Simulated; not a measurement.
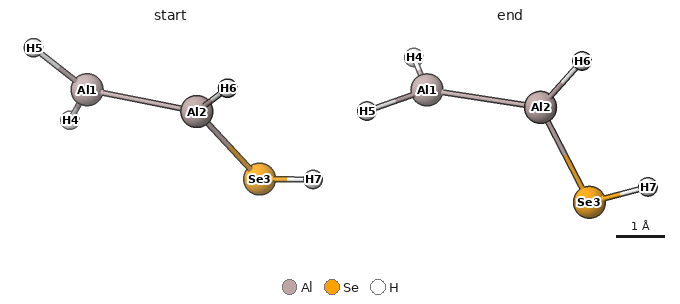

The structure of Al2H4Se before (left) and after (right) a relaxation, at one scale.

A ball-and-stick model, seen from a free direction.

The start comes from PBE-D4/def2-SVP.

The calculation used an electronic-structure code, RKS PBE0-D4/def2-TZVP. Set-up: force threshold 0.005 eV/Å; at most 150 steps.

### Summarise the run.

H5 moves most after the best rigid fit: 1.35 Å. By element the largest moves are H 1.35 Å, Se 0.75 Å, Al 0.24 Å. Near-neighbour distances that change, for instance: Se3–H7 1.486 → 1.469 Å, Al1–H4 1.608 → 1.593 Å, Al2–Se3 2.344 → 2.331 Å, Al1–Al2 2.595 → 2.584 Å. Among the angles between lasting bonds that change: Al1–Al2–Se3 112.8° → 117.0°, Al1–Al2–H6 131.4° → 127.9°. Among other motions, groups turn about Al1–Al2 by about 90°. After 30 accepted moves (31 points after the start) the energy has fallen by 0.035 eV. Largest force component: 0.27 eV/Å at the start, 0.0034 eV/Å at the end. The line search rejected the trial step at point 20 of the run, counted from 0. The forces were under the threshold at step 8 (counted from 0), but the run went on from there.

A run of the PBE0-D4/def2-TZVP relaxation behind this (7 atoms in its input) took 2 min on 2 threads of Arm Neoverse V1. The command was `dft run in.yaml --threads 2 --pin off --events-out ev --progress --plain --max-ram 4352MiB`. The host was shared, and the program was a development build.
